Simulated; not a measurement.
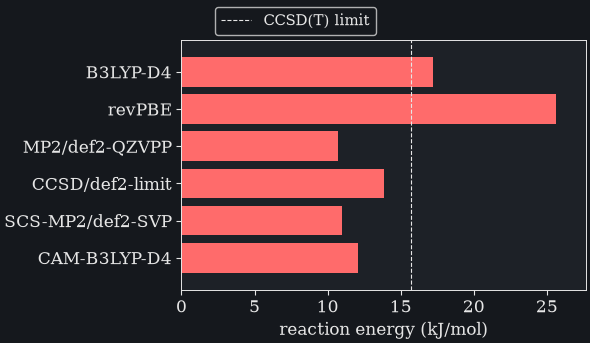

Electronic reaction energy of GeSi₂H₈O ([OH][GeH2][SiH2][SiH3]) + CH₄ (C) → CH₈GeOSi (C[SiH2][GeH2][OH]) + SiH₄ ([SiH4]) (SMILES in brackets) at several levels (functionals in def2-TZVPP unless a basis is named), isolated molecules at PBE0-D4 triple-zeta geometries, minima by their frequencies, no zero-point or thermal terms. The line is frozen-core CCSD(T) at the basis limit (MP2 extrapolated from triple and quadruple zeta, plus CCSD(T) less MP2 in a smaller set). No dispersion term is added to revPBE. The distance of MP2/def2-QZVPP and SCS-MP2/def2-SVP to the limit includes basis error.

What range do the values span, the line included?

From 10.7 kJ/mol (MP2/def2-QZVPP) to 25.6 kJ/mol (revPBE).

Give the values.

```
           level  kJ/mol  less CCSD(T) limit
        B3LYP-D4    17.2                 1.5
          revPBE    25.6                 9.9
  MP2/def2-QZVPP    10.7                −4.9
 CCSD/def2-limit    13.9                −1.8
SCS-MP2/def2-SVP    11.0                −4.7
    CAM-B3LYP-D4    12.1                −3.6
   CCSD(T) limit    15.7                 0.0
```

Caveats: no scalar relativity up to krypton; outer-core shells are correlated without core-valence functions, which makes the correlated values less sure; one conformer of each flexible molecule.
